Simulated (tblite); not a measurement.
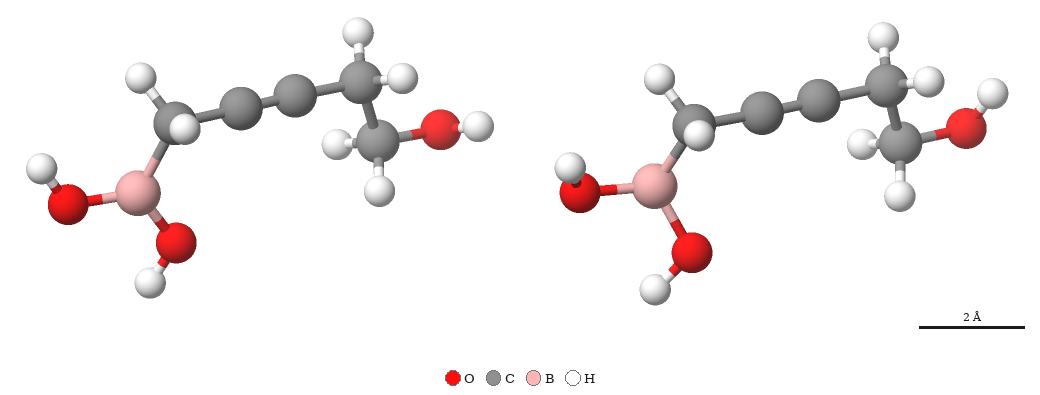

Two geometries of C$_{5}$H$_{9}$BO$_{3}$, drawn at one scale. One is the start of a relaxation, the other its converged end. A ball-and-stick model, seen at a tilt.

Computed with tblite 0.8.0, GFN2-xTB geometry optimisation, gas phase. 

**Which of the two is the end point?**

The left one is the relaxed one. The largest move after the best rigid fit is that of an H atom, 0.64 Å. Largest moves by element: H 0.64 Å, B 0.31 Å, O 0.29 Å, C 0.13 Å. Among the contacts that change: B–O 1.480 → 1.343 Å, B–O 1.472 → 1.363 Å, H–O 1.011 → 0.955 Å, B–C 1.566 → 1.610 Å. Bond angles that change, for instance: B–O–H 106.5° → 114.5°, B–O–H 109.4° → 117.1°, C–B–O 115.4° → 122.1°. Groups turn about C–O by about 45°. After 87 geometry steps the energy has fallen by 32.8 kcal/mol. Cost: 1.4 s on 1 thread of Intel(R) Xeon(R) Processor @ 2.50GHz, with other jobs on the host.
